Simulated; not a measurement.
# Simulated scanning tunnelling microscopy of two layers of 1T-MnBr₂

Constant-current images of two layers of 1T-MnBr₂, simulated with r²SCAN-D4, 18 × 18 k-points in the plane, at a sample bias of −3 V and +3 V. Heights count from the topmost atom.

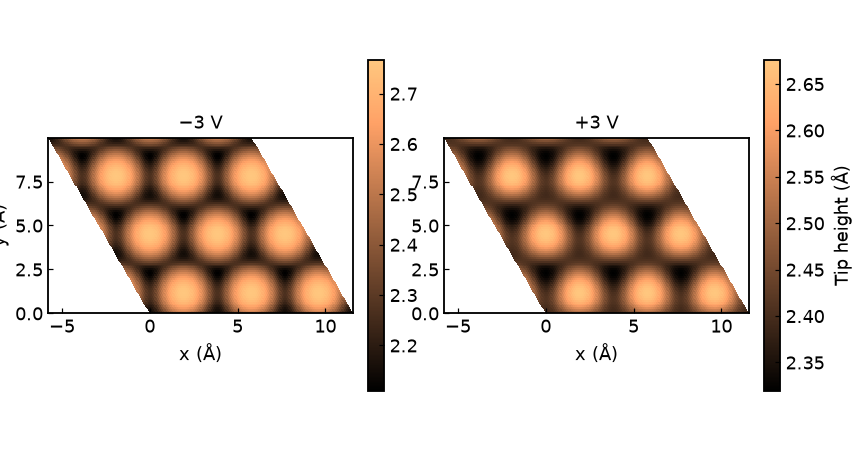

At −3 V, where electrons tunnel out of filled states of the sample, the tip stands highest over a Br atom of the outermost layer, and its height varies by 0.66 Å. At +3 V, where electrons tunnel into empty states of the sample, the tip stands highest over a Br atom of the outermost layer, and its height varies by 0.36 Å. Both polarities show the maximum at the same kind of site. The images rest on the density of states at the tip's centre (Tersoff–Hamann), without a real tip's shape or forces. The sheet is a model: the run doesn't tell whether it can be made.

Measured cost: 2 min on 4 threads of Arm Neoverse V2, shared host (SCF and DOS, r2SCAN-D4, spin-polarised, MnBr2, 6 atoms, k-mesh 18×18×1, cutoff 500 eV).
